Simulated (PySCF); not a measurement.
**C$_{5}$H$_{12}$OSi (SMILES C[SiH2]CCC(C)=O): density, localisation and related maps**

The calculation's input:

```
{"job": {"kind": "nmr", "xc": "PBE0", "basis": "pcSseg-1"}, "charge": 0, "multiplicity": 1}
C      2.318817     0.709345     0.771270
Si     1.731428    -0.972883     0.100540
C      0.453100    -0.653000    -1.282233
C     -0.702678     0.257055    -0.882292
C     -1.571071    -0.341607     0.198719
C     -2.702245     0.545695     0.665092
O     -1.377729    -1.435603     0.664440
H      2.650992     1.367973    -0.027117
H      1.533468     1.222604     1.319870
H      3.153934     0.578671     1.452553
H      1.219844    -1.791897     1.195252
H      2.874324    -1.648376    -0.535100
H      0.043111    -1.607990    -1.611335
H      0.956021    -0.212775    -2.145703
H     -0.333877     1.224292    -0.531373
H     -1.348660     0.456503    -1.744163
H     -3.143776     1.095209    -0.161441
H     -2.303821     1.265521     1.378974
H     -3.460984    -0.049487     1.166586
```

Run with:

```sh
OMP_NUM_THREADS=1 python probes_run.py task.json out
```

Geometry: GFN2-xTB.

Theory: PySCF 2.14.0, PBE0/pcSseg-1, SCF density, gas phase, non-relativistic.

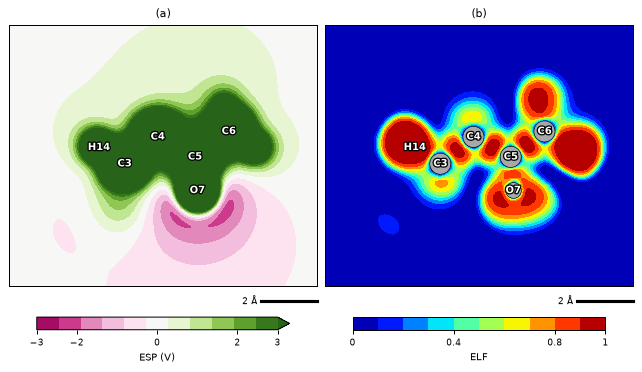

Figure 1. (a) molecular electrostatic potential; (b) electron localisation function on the plane of atoms C3, C4 and C5. Grey discs cover the atomic cores in the ELF map.

What do the fields say about this system?

Answer. Atoms in the plane: C, O and H. C–O (1.20 Å): the ELF peaks at about 0.85 between the atoms: a multiple bond. C–C (1.51 Å): the ELF peaks at about 0.95 between the atoms; a covalent bond. C–H (1.09 Å): the ELF climbs to about 1 towards the hydrogen, as it does in any bond to H; an ordinary covalent bond to hydrogen. The ELF also peaks beside O7, away from the bonds: lone-pair regions. In this plane, outside the dense part of the molecule, the potential is most negative (−2.1 V) near O7.

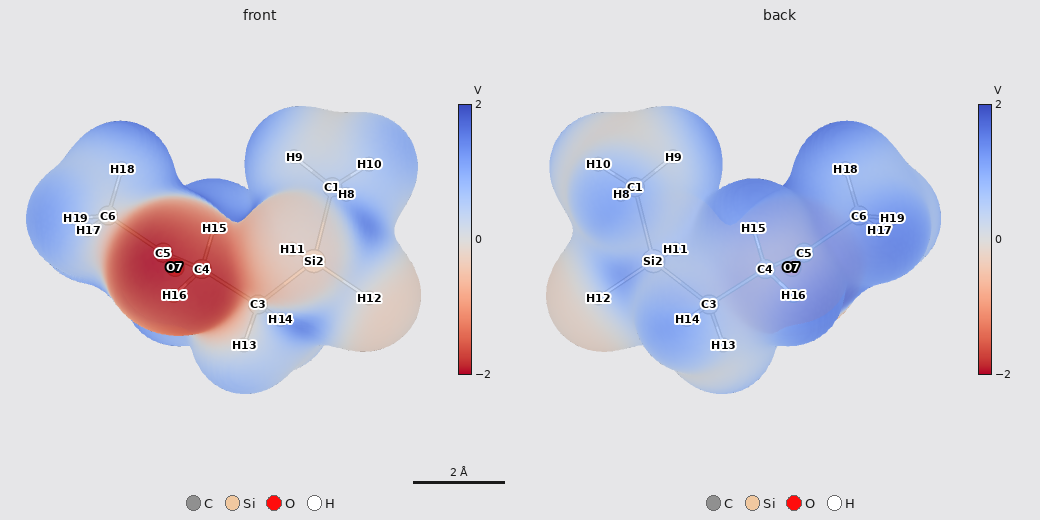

Figure 2. The molecular electrostatic potential painted on the density surface at 0.004 e/bohr³, seen from the front and from behind; red is negative and blue positive.

Describe the electrostatic potential map.

Answer. The most negative region (about −1.9 V) lies over O7, the most positive (about +1.5 V) over Si2 and C5. O7 is a likely acceptor of a hydrogen bond.

How polar is the molecule by this calculation?

Answer. Its dipole moment is 3.12 D.

The PBE0/pcSseg-1 NMR shielding run behind this (19 atoms in its input) took 46 s of wall time on one thread of Arm Neoverse V1, with a peak memory of 0.84 GiB. The host was shared with other jobs.
